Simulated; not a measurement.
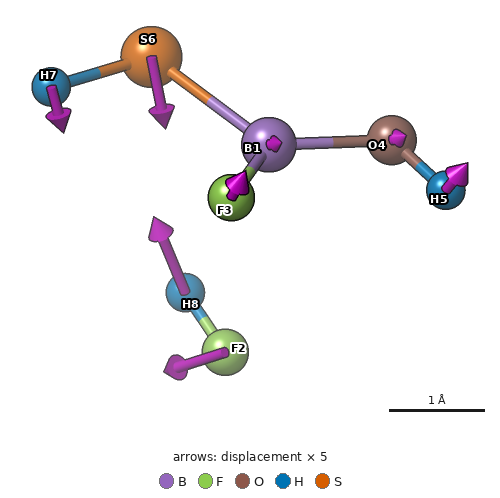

This is a relaxation of BH3SOF2. The starting structure is drawn; purple arrows show the displacements, magnified 5 times. The two geometries are superimposed by the best rigid fit.

Style: ball-and-stick. Shown at a tilt.

The run was meant to prepare an end point of a later path (reaction) calculation, from a guessed geometry; whether the relaxed structure still is that end point isn't judged here.

Method: RKS PBE-D4/def2-SVP. Set-up: no spin polarisation; force threshold 0.03 eV/Å; at most 50 steps.

What happened in the run?

Answer. Over 5 accepted moves (7 points after the start) the energy falls by 0.065 eV. The largest force component goes from 0.58 to 0.016 eV/Å. The line search rejected the trial steps at points 2, 4 of the run, counted from 0. The largest moves after the best rigid fit, 0.21 Å, are those of F2 and H8. By element the largest moves are H 0.21 Å, F 0.21 Å, S 0.17 Å, O 0.04 Å, B 0.04 Å. Some distances before and after: B1–S6 1.874 → 1.848 Å, F2–H8 0.934 → 0.950 Å. The run took 13 s on 2 threads of Arm Neoverse V1, on a shared host, peak memory 0.14 GiB.

Limits of the set-up: the start holds two separate molecules, 2.5 Å apart at their closest, whose relative position is a soft coordinate.
